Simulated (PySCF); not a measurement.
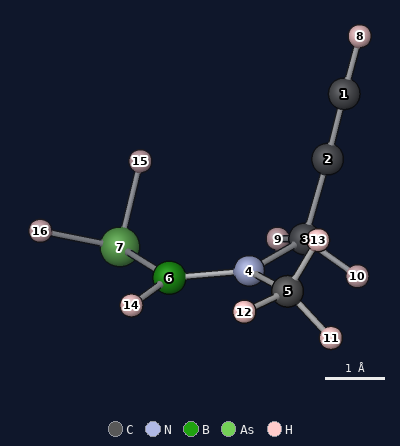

The structure as given in the input (ball-and-stick view, seen at a tilt; atoms are numbered from 1 in the order of the input). Bond lengths as drawn: As–B 2.03 Å, As–H 1.50 to 1.51 Å, B–H 1.18 Å, B–N 1.38 Å, C–C 1.20 to 1.45 Å, C–H 1.05 to 1.10 Å and C–N 1.45 to 1.46 Å.

# Spin–spin coupling calculation, with input and output: C₄H₉AsBN

System: C₄H₉AsBN, SMILES C#CCN(C)B[AsH2].
Method: BHandHLYP/pcseg-1 indirect spin-spin coupling, non-relativistic, gas phase (PySCF 2.14.0).

The run did not end well. The geometry comes from this level: GFN2-xTB.

## The input
```
{"job": {"kind": "j", "xc": "BHandHLYP", "basis": "pcseg-1", "scf": {"diis": false, "max_cycle": 59}}, "charge": 0, "multiplicity": 1}
C      2.636143     0.689076     1.034511
C      1.784081     0.504654     0.214588
C      0.705297     0.233531    -0.721204
N     -0.376602    -0.507119    -0.090067
C     -0.017932    -1.893911     0.120161
B     -1.572490     0.058561     0.306000
As    -1.993230     2.017794    -0.010169
H      3.398900     0.874591     1.730520
H      0.319737     1.188680    -1.100656
H      1.102147    -0.343053    -1.568928
H      0.155277    -2.394600    -0.838804
H     -0.818886    -2.409046     0.643505
H      0.897658    -1.964479     0.715026
H     -2.366907    -0.662905     0.791380
H     -0.894718     2.502609     0.900703
H     -2.966075     2.114559     1.129509
```

The first line tells a small driver script what to run in PySCF; the rest is the geometry in Å.

Hardware: 1 CPU thread, shared host.

Launch command:
```bash
OMP_NUM_THREADS=1 python <driver script> task.json out
```

## What the program printed
```
final grid: 128456 points
cycle   1  E = -2472.7526249868  dE =  2.072e-01  |g| = 3.260e-01  |ddm| = 4.120e+00
cycle   2  E = -2472.7770332258  dE = -2.441e-02  |g| = 2.062e-01  |ddm| = 7.696e-01
cycle   3  E = -2472.7743428982  dE =  2.690e-03  |g| = 2.331e-01  |ddm| = 3.864e-01
cycle   4  E = -2472.7605657783  dE =  1.378e-02  |g| = 3.300e-01  |ddm| = 4.514e-01
cycle   5  E = -2472.7228060332  dE =  3.776e-02  |g| = 5.103e-01  |ddm| = 6.543e-01
cycle   6  E = -2472.6257560218  dE =  9.705e-02  |g| = 8.009e-01  |ddm| = 1.004e+00
cycle   7  E = -2472.4033096744  dE =  2.224e-01  |g| = 1.221e+00  |ddm| = 1.590e+00
cycle   8  E = -2471.9240996650  dE =  4.792e-01  |g| = 1.801e+00  |ddm| = 2.338e+00
cycle   9  E = -2471.0381857340  dE =  8.859e-01  |g| = 2.500e+00  |ddm| = 3.738e+00
cycle  10  E = -2465.6974919920  dE =  5.341e+00  |g| = 4.665e+00  |ddm| = 1.371e+01
cycle  11  E = -2428.5810522749  dE =  3.712e+01  |g| = 7.650e+00  |ddm| = 2.774e+02
cycle  12  E = -2383.2259941879  dE =  4.536e+01  |g| = 1.599e+01  |ddm| = 2.758e+02
cycle  13  E = -2388.4132345295  dE = -5.187e+00  |g| = 8.618e+00  |ddm| = 5.322e+01
cycle  14  E = -2041.7798436850  dE =  3.466e+02  |g| = 2.254e+01  |ddm| = 6.238e+01
cycle  15  E = -2105.1175508556  dE = -6.334e+01  |g| = 8.353e+00  |ddm| = 1.511e+02
cycle  16  E = -1969.3118047937  dE =  1.358e+02  |g| = 1.911e+01  |ddm| = 1.534e+02
cycle  17  E = -2107.4548452738  dE = -1.381e+02  |g| = 7.755e+00  |ddm| = 1.665e+02
cycle  18  E = -1976.4684602601  dE =  1.310e+02  |g| = 1.874e+01  |ddm| = 1.663e+02
cycle  19  E = -2172.9146560605  dE = -1.964e+02  |g| = 8.040e+00  |ddm| = 1.503e+02
cycle  20  E = -1997.4735010623  dE =  1.754e+02  |g| = 1.753e+01  |ddm| = 1.487e+02
cycle  21  E = -2129.8993557577  dE = -1.324e+02  |g| = 8.756e+00  |ddm| = 1.503e+02
cycle  22  E = -1995.1015167469  dE =  1.348e+02  |g| = 1.702e+01  |ddm| = 1.513e+02
cycle  23  E = -2134.4558545145  dE = -1.394e+02  |g| = 9.538e+00  |ddm| = 1.500e+02
cycle  24  E = -1994.1358753071  dE =  1.403e+02  |g| = 1.710e+01  |ddm| = 1.501e+02
cycle  25  E = -2083.6624255298  dE = -8.953e+01  |g| = 8.620e+00  |ddm| = 1.530e+02
cycle  26  E = -1940.3777359954  dE =  1.433e+02  |g| = 1.816e+01  |ddm| = 1.554e+02
cycle  27  E = -2096.1987487830  dE = -1.558e+02  |g| = 9.233e+00  |ddm| = 1.525e+02
cycle  28  E = -1932.8952218754  dE =  1.633e+02  |g| = 1.825e+01  |ddm| = 1.532e+02
cycle  29  E = -2096.8562722323  dE = -1.640e+02  |g| = 9.247e+00  |ddm| = 1.525e+02
cycle  30  E = -1932.4244213073  dE =  1.644e+02  |g| = 1.821e+01  |ddm| = 1.525e+02
cycle  31  E = -2096.9023929176  dE = -1.645e+02  |g| = 9.253e+00  |ddm| = 1.524e+02
cycle  32  E = -1932.3869329534  dE =  1.645e+02  |g| = 1.821e+01  |ddm| = 1.524e+02
cycle  33  E = -2096.9062320753  dE = -1.645e+02  |g| = 9.253e+00  |ddm| = 1.524e+02
cycle  34  E = -1932.3837863561  dE =  1.645e+02  |g| = 1.821e+01  |ddm| = 1.524e+02
cycle  35  E = -2096.9065566016  dE = -1.645e+02  |g| = 9.253e+00  |ddm| = 1.524e+02
cycle  36  E = -1932.3835198768  dE =  1.645e+02  |g| = 1.821e+01  |ddm| = 1.524e+02
cycle  37  E = -2096.9065841273  dE = -1.645e+02  |g| = 9.253e+00  |ddm| = 1.524e+02
cycle  38  E = -1932.3834972650  dE =  1.645e+02  |g| = 1.821e+01  |ddm| = 1.524e+02
cycle  39  E = -2096.9065864638  dE = -1.645e+02  |g| = 9.253e+00  |ddm| = 1.524e+02
cycle  40  E = -1932.3834953454  dE =  1.645e+02  |g| = 1.821e+01  |ddm| = 1.524e+02
cycle  41  E = -2096.9065866621  dE = -1.645e+02  |g| = 9.253e+00  |ddm| = 1.524e+02
cycle  42  E = -1932.3834951824  dE =  1.645e+02  |g| = 1.821e+01  |ddm| = 1.524e+02
cycle  43  E = -2096.9065866790  dE = -1.645e+02  |g| = 9.253e+00  |ddm| = 1.524e+02
cycle  44  E = -1932.3834951686  dE =  1.645e+02  |g| = 1.821e+01  |ddm| = 1.524e+02
cycle  45  E = -2096.9065866804  dE = -1.645e+02  |g| = 9.253e+00  |ddm| = 1.524e+02
cycle  46  E = -1932.3834951674  dE =  1.645e+02  |g| = 1.821e+01  |ddm| = 1.524e+02
cycle  47  E = -2096.9065866805  dE = -1.645e+02  |g| = 9.253e+00  |ddm| = 1.524e+02
cycle  48  E = -1932.3834951673  dE =  1.645e+02  |g| = 1.821e+01  |ddm| = 1.524e+02
cycle  49  E = -2096.9065866805  dE = -1.645e+02  |g| = 9.253e+00  |ddm| = 1.524e+02
cycle  50  E = -1932.3834951673  dE =  1.645e+02  |g| = 1.821e+01  |ddm| = 1.524e+02
cycle  51  E = -2096.9065866805  dE = -1.645e+02  |g| = 9.253e+00  |ddm| = 1.524e+02
cycle  52  E = -1932.3834951673  dE =  1.645e+02  |g| = 1.821e+01  |ddm| = 1.524e+02
cycle  53  E = -2096.9065866805  dE = -1.645e+02  |g| = 9.253e+00  |ddm| = 1.524e+02
cycle  54  E = -1932.3834951673  dE =  1.645e+02  |g| = 1.821e+01  |ddm| = 1.524e+02
cycle  55  E = -2096.9065866805  dE = -1.645e+02  |g| = 9.253e+00  |ddm| = 1.524e+02
cycle  56  E = -1932.3834951673  dE =  1.645e+02  |g| = 1.821e+01  |ddm| = 1.524e+02
cycle  57  E = -2096.9065866805  dE = -1.645e+02  |g| = 9.253e+00  |ddm| = 1.524e+02
cycle  58  E = -1932.3834951673  dE =  1.645e+02  |g| = 1.821e+01  |ddm| = 1.524e+02
cycle  59  E = -2096.9065866805  dE = -1.645e+02  |g| = 9.253e+00  |ddm| = 1.524e+02
SCF not converged, last energy = -2096.9065866805
```

## What the run reported

- outcome: not converged
- total energy: −2096.906587 hartree
- HOMO: −86.43 eV
- LUMO: −85.44 eV
- dipole moment: 643.45 D
- wall time: 47 s
- peak memory: 0.67 GiB

Some settings of this run were drawn to be unusual or wrong. The run did not converge. At least one of its steps failed, so the values that rest on that step are not results. Spin–orbit coupling is left out, which matters for the heavy atoms.

Hardware used: one thread of Arm Neoverse V1. The machine was shared with other jobs.
